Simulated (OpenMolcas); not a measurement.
# C3H8F3NV (V(NMeEt)F3): a chain of runs

Aim: a series of 10 runs (ROHF/ANO-RCC-MB, CASSCF(5,8)/ANO-RCC-VDZ, CASPT2(5,8)/ANO-RCC-VDZ, PC-NEVPT2(5,8)/ANO-RCC-VDZ, MC-PDFT[tPBE](5,8)/ANO-RCC-VDZ, SC-NEVPT2(5,8)/ANO-RCC-VDZ) of C3H8F3NV. 

The calculation is run with OpenMolcas 26.06.

## 1. The molecule

C3H8F3NV has 16 atoms, charge 0, and is taken as a doublet. As SMILES, `CC[N](C)[V]([F])([F])[F]`. The shape comes from GFN2-xTB, which is rough for such elements, and wasn't checked as a minimum. This is one conformer, not always the lowest.

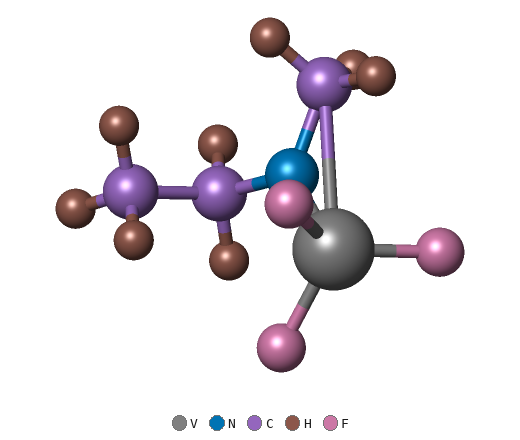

Viewed from a chosen angle; vanadium grey, nitrogen blue, carbon purple, hydrogen brown, fluorine pink.

## 2. A single-point energy at ROHF/ANO-RCC-MB (DKH2) (run 1)

Input file step1.input:

```
>>> EXPORT MOLCAS_PRINT=2
&GATEWAY
COORD
16
angstrom
V        0.029860       0.460510      -1.887020
N       -0.139360       0.522520      -0.140560
C        0.519950       1.562800       0.603060
C       -0.780670      -0.486750       0.668160
C        0.114430      -1.726990       0.756460
H       -0.210860       2.144470       1.178460
H        1.255920       1.133170       1.293130
H        1.035870       2.231680      -0.095340
H       -0.987740      -0.096200       1.671410
H       -1.728260      -0.760430       0.185890
H       -0.380130      -2.509790       1.324500
H        0.318850      -2.089940      -0.252220
H        1.057230      -1.479060       1.240560
F        1.642500       0.039510      -1.997380
F       -0.734130       1.907750      -2.249190
F       -1.013470      -0.853260      -2.299900
BASIS
ANO-RCC-MB
GROUP
NoSym
&SEWARD
&SCF
UHF
SPIN
2
PRORBITALS
1 2
&RASSCF
FILEORB
$Project.UnaOrb
SPIN
2
NACTEL
1 0 0
INACTIVE
41
RAS2
1
OUTORBITALS
Canonical
ORBLISTING
NoCore
```

Started as:

```console
$ export MOLCAS_MEM=1860
$ pymolcas step1.input > step1.log
```

Output, cut to the lines that bear on the results:

```text
--- Start Module: gateway ---
[...]
--- Stop Module: gateway /rc=_RC_ALL_IS_WELL_ ---
[...]
      Basis functions           61
[...]
--- Start Module: scf ---
[...]
       Convergence after  28 Iterations
[...]
::    Total SCF energy                              -1419.4012150617
[...]
      Total spin, S                                     0.8526246185
[...]
--- Stop Module: scf /rc=_RC_ALL_IS_WELL_ ---
[...]
--- Start Module: rasscf ---
[...]
      Number of active orbitals                  1
[...]
      Spin quantum number                      0.5
[...]
      Active orbitals                            1
[...]
      Number of CSFs                             1
[...]
      Number of root(s) required                 1
[...]
      Convergence after 19 iterations
[...]
      printout of CI-coefficients larger than  0.05 for root  1
      energy=   -1419.364226
      conf/sym  1     Coeff  Weight
             1  u   1.00000 1.00000
      Natural orbitals and occupation numbers for root  1
      sym 1:   1.000000
      ************************************************************************************************************************
      *                                                    Final results                                                     *
[...]
::    RASSCF root number  1 Total energy:  -1419.36422642
[...]
      Total electronic charge=   83.000000
      Total            charge=   -0.000000
[...]
      Dipole Moment (debye):
      Origin of the operator (angstrom)=   -0.0230    0.2549   -1.1538
                   X=  6.9709E-01               Y=  7.2138E-01               Z=  1.7760E+00           Total=  2.0397E+00
      Quadrupole Moment (debye*angstrom):
[...]
--- Stop Module: rasscf /rc=_RC_ALL_IS_WELL_ ---
[...]
```

Run time: 23 s. Hardware: 1 thread of Arm Neoverse V1, shared host; peak memory 0.42 GiB.

## 3. The excited states at CASSCF(5,8)/ANO-RCC-VDZ (DKH2, RICD fitting, 10 states averaged) (run 2)

Input file step2.inp:

```
* C3H8F3NV CASSCF
&GATEWAY
COORD
16
angstrom
V        0.029860       0.460510      -1.887020
N       -0.139360       0.522520      -0.140560
C        0.519950       1.562800       0.603060
C       -0.780670      -0.486750       0.668160
C        0.114430      -1.726990       0.756460
H       -0.210860       2.144470       1.178460
H        1.255920       1.133170       1.293130
H        1.035870       2.231680      -0.095340
H       -0.987740      -0.096200       1.671410
H       -1.728260      -0.760430       0.185890
H       -0.380130      -2.509790       1.324500
H        0.318850      -2.089940      -0.252220
H        1.057230      -1.479060       1.240560
F        1.642500       0.039510      -1.997380
F       -0.734130       1.907750      -2.249190
F       -1.013470      -0.853260      -2.299900
BASIS=ANO-RCC-MB
GROUP=NoSym
&SEWARD
&RASSCF
FILEORB=$CurrDir/step1.RasOrb
ALTER=2
1 26 40
1 28 41
SPIN=2
NACTEL=5 0 0
INACTIVE=39
RAS2=8
CIROOT=10 10 1
ORBLISTING=Nothing
>>> COPY $Project.RunFile RUNFIL1
>>> COPY $Project.RasOrb INPORB
&GATEWAY
COORD
16
angstrom
V        0.029860       0.460510      -1.887020
N       -0.139360       0.522520      -0.140560
C        0.519950       1.562800       0.603060
C       -0.780670      -0.486750       0.668160
C        0.114430      -1.726990       0.756460
H       -0.210860       2.144470       1.178460
H        1.255920       1.133170       1.293130
H        1.035870       2.231680      -0.095340
H       -0.987740      -0.096200       1.671410
H       -1.728260      -0.760430       0.185890
H       -0.380130      -2.509790       1.324500
H        0.318850      -2.089940      -0.252220
H        1.057230      -1.479060       1.240560
F        1.642500       0.039510      -1.997380
F       -0.734130       1.907750      -2.249190
F       -1.013470      -0.853260      -2.299900
BASIS=ANO-RCC-VDZ
GROUP=NoSym
RICD
&SEWARD
>>> COPY $Project.RunFile RUNFIL2
&EXPBAS
&RASSCF
FILEORB=$Project.ExpOrb
SPIN=2
NACTEL=5 0 0
INACTIVE=39
RAS2=8
CIROOT=10 10 1
ORBLISTING=NoCore
ORBAPPEAR=Compact
```

Started as:

```console
$ export MOLCAS_MEM=1860
$ pymolcas step2.inp > step2.log
```

Output:

```text
--- Start Module: gateway ---

                                              &GATEWAY

                       available to each process: 1.9 GB of memory, 1 thread

++    Symmetry information:
      ---------------------

                    Character Table for C1

                             E
                    a        1  x, y, xy, Rz, z, xz, Ry, yz, Rx, I
--

++    Basis set information:
      ----------------------

      Basis set label: V.ANO-RCC...4S3P1D.

      Electronic valence basis set:
      ------------------
      Associated Effective Charge  23.000000 au
      Associated Actual Charge     23.000000 au
      Nuclear Model: Point charge

      Shell  nPrim  nBasis  Cartesian Spherical Contaminant
         s      21       4        X
         p      15       3        X
         d      10       1                 X

      Basis set label: N.ANO-RCC...2S1P.

      Electronic valence basis set:
      ------------------
      Associated Effective Charge   7.000000 au
      Associated Actual Charge      7.000000 au
      Nuclear Model: Point charge

      Shell  nPrim  nBasis  Cartesian Spherical Contaminant
         s      14       2        X
         p       9       1        X

      Basis set label: C.ANO-RCC...2S1P.

      Electronic valence basis set:
      ------------------
      Associated Effective Charge   6.000000 au
      Associated Actual Charge      6.000000 au
      Nuclear Model: Point charge

      Shell  nPrim  nBasis  Cartesian Spherical Contaminant
         s      14       2        X
         p       9       1        X

      Basis set label: H.ANO-RCC...1S.

      Electronic valence basis set:
      ------------------
      Associated Effective Charge   1.000000 au
      Associated Actual Charge      1.000000 au
      Nuclear Model: Point charge

      Shell  nPrim  nBasis  Cartesian Spherical Contaminant
         s       8       1        X

      Basis set label: F.ANO-RCC...2S1P.

      Electronic valence basis set:
      ------------------
      Associated Effective Charge   9.000000 au
      Associated Actual Charge      9.000000 au
      Nuclear Model: Point charge

      Shell  nPrim  nBasis  Cartesian Spherical Contaminant
         s      14       2        X
         p       9       1        X
--

++    Molecular structure info:
      -------------------------

                    ************************************************
                    **** Cartesian Coordinates / bohr, angstrom ****
                    ************************************************

     Center  Label                x              y              z                     x              y              z
        1      V1               0.056427       0.870238      -3.565951              0.029860       0.460510      -1.887020
        2      N2              -0.263352       0.987420      -0.265620             -0.139360       0.522520      -0.140560
        3      C3               0.982563       2.953264       1.139618              0.519950       1.562800       0.603060
[... 12 lines of this table left out ...]
       16      F16             -1.915181      -1.612428      -4.346181             -1.013470      -0.853260      -2.299900

                    *************************************************
                    **** InterNuclear Distances / bohr, angstrom ****
                    *************************************************

     Atom centers         bohr        angstrom
   11 H11       5 C5      2.052798        1.086294
   13 H13       5 C5      2.056847        1.088436
   12 H12       5 C5      2.062275        1.091309
[... 56 lines of this table left out ...]
   16 F16       4 C4      5.668519        2.999651
--

            Nuclear Potential Energy            655.29461850 au

--- Stop Module: gateway /rc=_RC_ALL_IS_WELL_ ---

--- Start Module: seward ---

                                              &SEWARD

                       available to each process: 1.9 GB of memory, 1 thread

               SEWARD will generate:
                  Multipole Moment integrals up to order  2
                  Kinetic Energy integrals
                  Nuclear Attraction integrals (point charge)
                  One-Electron Hamiltonian integrals
                  Velocity integrals
                  Relativistic Douglas-Kroll-Hess integrals:
                    - Parametrization         : EXP
                    - DKH order of Hamiltonian: 2
                    - DKH order of Properties : 0
                         - multipole moment operators
                         - electric potential operators
                         - contact operators
                  Orbital angular momentum around ( -0.0435   0.4817  -2.1804 )
                  Velocity quadrupole around ( -0.0435   0.4817  -2.1804 )
                  Atomic mean-field integrals
                  Two-Electron Repulsion integrals

                   Integrals are discarded if absolute value <: 1.00E-14
                   Integral cutoff threshold is set to       <: 1.00E-16

            Nuclear Potential Energy            655.29461850 au

      Basis set specifications :
      Symmetry species         a
      Basis functions           61

--- Stop Module: seward /rc=_RC_ALL_IS_WELL_ ---
--- Module seward spent 16 seconds ---

--- Start Module: rasscf ---

                                              &RASSCF

                       available to each process: 1.9 GB of memory, 1 thread

      Header of the ONEINT file:
      --------------------------

      OrdInt status: non-squared

[... 82 lines left out ...]
                                         RASSCF iterations: Energy and convergence statistics
[... 22 lines left out ...]
      energy=   -1419.422819
[... 10 lines left out ...]
      conf/sym  11111111     Coeff  Weight
[... 15 lines left out ...]
      printout of CI-coefficients larger than  0.05 for root  4
[... 9 lines left out ...]
      energy=   -1419.333153
[... 9 lines left out ...]
      conf/sym  11111111     Coeff  Weight
[... 15 lines left out ...]
      printout of CI-coefficients larger than  0.05 for root  8
[... 9 lines left out ...]
      energy=   -1419.282557
[... 9 lines left out ...]
      conf/sym  11111111     Coeff  Weight
[... 15 lines left out ...]
      Natural orbitals and occupation numbers for root  4
[... 11 lines left out ...]
      Natural orbitals and occupation numbers for root  8
[... 12 lines left out ...]
++    Final optimization conditions:
[... 17 lines left out ...]
::    RASSCF root number  2 Total energy:  -1419.34933090
[... 3 lines left out ...]
::    RASSCF root number  6 Total energy:  -1419.32000987
[... 3 lines left out ...]
::    RASSCF root number 10 Total energy:  -1419.27646300
[... 157 lines left out ...]
      Dipole Moment (debye):
[... 245 lines left out ...]
      Dipole Moment (debye):
[... 245 lines left out ...]
      Dipole Moment (debye):
[... 245 lines left out ...]
      Dipole Moment (debye):
[... 245 lines left out ...]
      Dipole Moment (debye):
[... 92 lines left out ...]
      Natural orbitals for root   4 are written to the RASORB.4 file
[... 3 lines left out ...]
      Natural orbitals for root   8 are written to the RASORB.8 file
[... 3 lines left out ...]
      Spin density orbitals for root   2 are written to the SPDORB.2 file
[... 3 lines left out ...]
      Spin density orbitals for root   6 are written to the SPDORB.6 file
[... 3 lines left out ...]
      Spin density orbitals for root  10 are written to the SPDORB.10 file
[... 280 lines left out ...]
      Convergence after 24 iterations
[... 12 lines left out ...]
      conf/sym  11111111     Coeff  Weight
[... 15 lines left out ...]
      printout of CI-coefficients larger than  0.05 for root  3
[... 9 lines left out ...]
      energy=   -1419.616261
[... 9 lines left out ...]
      conf/sym  11111111     Coeff  Weight
[... 15 lines left out ...]
      printout of CI-coefficients larger than  0.05 for root  7
[... 9 lines left out ...]
      energy=   -1419.568725
[... 9 lines left out ...]
      conf/sym  11111111     Coeff  Weight
[... 15 lines left out ...]
      Natural orbitals and occupation numbers for root  1
[... 11 lines left out ...]
      Natural orbitals and occupation numbers for root  5
[... 11 lines left out ...]
      Natural orbitals and occupation numbers for root  9
[... 13 lines left out ...]
      RASSCF energy for state 10                  -1419.55677141
[... 14 lines left out ...]
::    RASSCF root number  3 Total energy:  -1419.62565001
[... 3 lines left out ...]
::    RASSCF root number  7 Total energy:  -1419.58673807
[... 135 lines left out ...]
      Von Neumann Entropy (Root   2) =  1.59053
[... 274 lines left out ...]
      Von Neumann Entropy (Root   4) =  2.14635
[... 272 lines left out ...]
      Von Neumann Entropy (Root   6) =  1.94102
[... 273 lines left out ...]
      Von Neumann Entropy (Root   8) =  2.06778
[... 272 lines left out ...]
      Von Neumann Entropy (Root  10) =  2.33870
[... 17 lines left out ...]
                H13     F14     F15     F16
      1s       0.8604  2.0000  2.0000  2.0000
      2s       0.0326  1.9700  1.9692  1.9704
      2px      0.0000  1.8791  1.9110  1.9078
[... 26 lines of this table left out ...]
      N-E      0.1069 -0.6788 -0.6661 -0.7081

      Total electronic charge=   83.000000

      Total            charge=   -0.000000
--

      Expectation values of various properties for root number: 10
      -----------------------------------------------------------

++    Molecular properties:
      ---------------------

      Charge (e):
                      =   -0.0000
      Dipole Moment (debye):
      Origin of the operator (angstrom)=   -0.0230    0.2549   -1.1538
                   X=  6.0742E-01               Y=  7.1706E-01               Z=  7.4702E+00           Total=  7.5290E+00
      Quadrupole Moment (debye*angstrom):
      Origin of the operator (angstrom)=   -0.0230    0.2549   -1.1538
                  XX= -6.6606E+01              XY=  3.1486E+00              XZ= -2.3251E+00              YY= -6.1615E+01
                  YZ=  3.6786E-02              ZZ= -5.1608E+01
      In traceless form (debye*angstrom)
                  XX= -9.9942E+00              XY=  4.7230E+00              XZ= -3.4877E+00              YY= -2.5082E+00
                  YZ=  5.5179E-02              ZZ=  1.2502E+01
--

      Mulliken spin population analysis for root number: 10
      ---------------------------------------------------

++    Molecular charges:
      ------------------

      Mulliken spin population per centre and basis function type
      ---------------------------------------------------

                V1      N2      C3      C4      C5      H6      H7      H8      H9      H10     H11     H12
      1s      -0.0000  0.0000  0.0000 -0.0000 -0.0000  0.0047  0.0050  0.0005  0.0017  0.0023  0.0007  0.0000
      2s       0.0000  0.0110  0.0003  0.0002  0.0009 -0.0001 -0.0001 -0.0006  0.0001 -0.0003 -0.0000  0.0001
      2px     -0.0000  0.1674  0.0010  0.0013  0.0013  0.0000  0.0000  0.0000  0.0000  0.0000  0.0000  0.0000
[... 24 lines of this table left out ...]
      Total    0.6791  0.2617  0.0023  0.0017  0.0050  0.0046  0.0049 -0.0001  0.0018  0.0020  0.0007  0.0001

                H13     F14     F15     F16
      1s       0.0001 -0.0000  0.0000 -0.0000
      2s      -0.0000  0.0013 -0.0002  0.0007
      2px      0.0000  0.0103  0.0023 -0.0005
[... 24 lines of this table left out ...]
      Total    0.0001  0.0186  0.0020  0.0155

      Total electronic spin=    1.000000
--

      LoProp population analysis for root number: 10
      -----------------------------------------------

++    LoProp analysis:
      ----------------

++    Static properties:
      ------------------

      LoProp Charges per center

                   V1       N2       C3       C4       C5       H6       H7       H8       H9       H10
      Nuclear     23.0000   7.0000   6.0000   6.0000   6.0000   1.0000   1.0000   1.0000   1.0000   1.0000
      Electronic -21.2321  -7.1903  -6.1894  -6.0707  -6.2840  -0.8668  -0.8693  -0.8709  -0.9016  -0.8603

      Total        1.7679  -0.1903  -0.1894  -0.0707  -0.2840   0.1332   0.1307   0.1291   0.0984   0.1397

                   H11      H12      H13      F14      F15      F16
      Nuclear      1.0000   1.0000   1.0000   9.0000   9.0000   9.0000
      Electronic  -0.8822  -0.8722  -0.8971  -9.6699  -9.6472  -9.6961

      Total        0.1178   0.1278   0.1029  -0.6699  -0.6472  -0.6961
--

      Natural Bond Order analysis for root number: 10

++    Natural Bond Order analysis
      ---------------------------
      Based on LoProp computed density
      -------------------------------------------------------------------------------------
      Atom A       Atom B       Bond Order
      -------------------------------------------------------------------------------------
      NBO located      0.962 non-bonded electrons on atom V1
      NBO located      0.969 non-bonded electrons on atom V1
      NBO located      0.974 non-bonded electrons on atom V1
      NBO located      0.996 non-bonded electrons on atom V1
      NBO located      1.000 non-bonded electrons on atom V1
      NBO located      1.000 non-bonded electrons on atom V1
      NBO located      1.000 non-bonded electrons on atom V1
      NBO located      1.000 non-bonded electrons on atom V1
      NBO located      0.999 non-bonded electrons on atom N2
      NBO located      0.987 non-bonded electrons on atom N2
      NBO located      0.999 non-bonded electrons on atom C3
      NBO located      0.999 non-bonded electrons on atom C4
      NBO located      1.000 non-bonded electrons on atom C5
      NBO located      1.018 non-bonded electrons on atom F14
      NBO located      1.000 non-bonded electrons on atom F14
      NBO located      0.986 non-bonded electrons on atom F14
      NBO located      0.976 non-bonded electrons on atom F14
      NBO located      1.000 non-bonded electrons on atom F15
      NBO located      0.987 non-bonded electrons on atom F15
      NBO located      0.980 non-bonded electrons on atom F15
      NBO located      1.018 non-bonded electrons on atom F16
      NBO located      1.000 non-bonded electrons on atom F16
      NBO located      0.993 non-bonded electrons on atom F16
      NBO located      0.985 non-bonded electrons on atom F16
      The remaining   20.633 electrons are to be considered as diffuse
--

--

      Average orbitals are written to the RASORB file
      Natural orbitals for root   1 are written to the RASORB.1 file
      Natural orbitals for root   2 are written to the RASORB.2 file
      Natural orbitals for root   3 are written to the RASORB.3 file
      Natural orbitals for root   4 are written to the RASORB.4 file
      Natural orbitals for root   5 are written to the RASORB.5 file
      Natural orbitals for root   6 are written to the RASORB.6 file
      Natural orbitals for root   7 are written to the RASORB.7 file
      Natural orbitals for root   8 are written to the RASORB.8 file
      Natural orbitals for root   9 are written to the RASORB.9 file
      Natural orbitals for root  10 are written to the RASORB.10 file
      Spin density orbitals for root   1 are written to the SPDORB.1 file
      Spin density orbitals for root   2 are written to the SPDORB.2 file
      Spin density orbitals for root   3 are written to the SPDORB.3 file
      Spin density orbitals for root   4 are written to the SPDORB.4 file
      Spin density orbitals for root   5 are written to the SPDORB.5 file
      Spin density orbitals for root   6 are written to the SPDORB.6 file
      Spin density orbitals for root   7 are written to the SPDORB.7 file
      Spin density orbitals for root   8 are written to the SPDORB.8 file
      Spin density orbitals for root   9 are written to the SPDORB.9 file
      Spin density orbitals for root  10 are written to the SPDORB.10 file

--- Stop Module: rasscf /rc=_RC_ALL_IS_WELL_ ---
           step2.rasscf.molden.7 step2.rasscf.molden.8 step2.rasscf.molden.9 step2.rasscf.molden.10 step2.LoProp.molden step2.RasOrb step2.RasOrb.1 step2.RasOrb.2 step2.RasOrb.3
           step2.RasOrb.4 step2.RasOrb.5 step2.RasOrb.6 step2.RasOrb.7 step2.RasOrb.8 step2.RasOrb.9 step2.RasOrb.10 step2.rasscf.h5 step2.SpdOrb.1 step2.SpdOrb.2 step2.SpdOrb.3
           step2.SpdOrb.4 step2.SpdOrb.5 step2.SpdOrb.6 step2.SpdOrb.7 step2.SpdOrb.8 step2.SpdOrb.9 step2.SpdOrb.10 xmldump
--- Module rasscf spent 19 seconds ---

.##################.
.# Happy landing! #.
.##################.

    Timing: Wall=65.99 User=60.16 System=5.79
```

It took 66 s on 1 thread of Arm Neoverse V1, shared host; peak memory 0.42 GiB.

The roots found:

```
excited state  energy (eV)
            1        1.543
            2        1.751
            3        2.007
            4        2.224
            5        2.480
            6        2.810
            7        3.300
            8        3.585
            9        3.625
```

(Part 1 of 3 ends here.)
